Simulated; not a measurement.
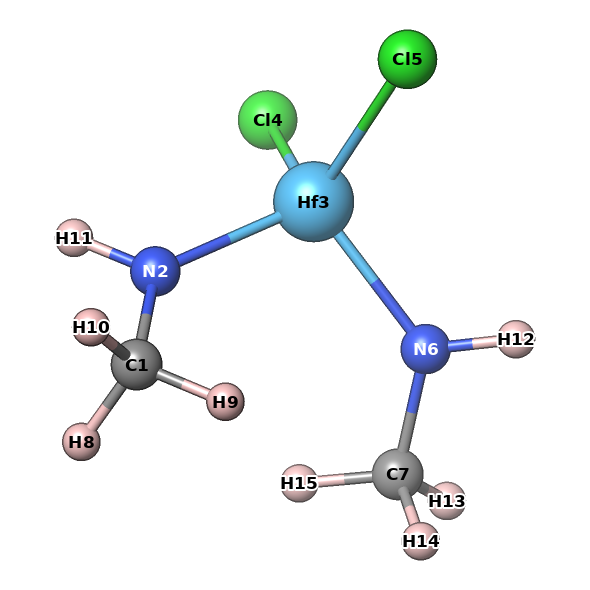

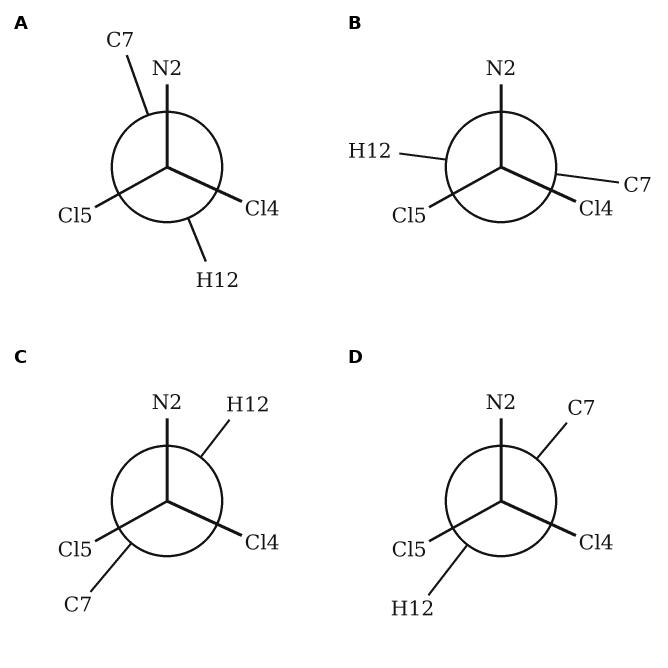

Depth is shown by fading: the farther an atom, the more it takes the colour of the background. Bonds that would overlap in a projection are set slightly apart. The species is neutral and a spin singlet. The computed geometry is a stationary point of PBE0-D4/def2-TZVP, a saddle point of order 1.

Q: Which Newman projection shows the view along Hf3–N6, with Hf3 in front?

A: D. The torsion angle Cl4–Hf3–N6–C7 is −74°, synclinal (gauche).

Run time: the PBE0-D4/def2-TZVP relaxation behind this needed 50 s (wall time) on one NVIDIA H100 GPU, with 2 threads of AMD EPYC 7R13. Shared host and GPU; development build.
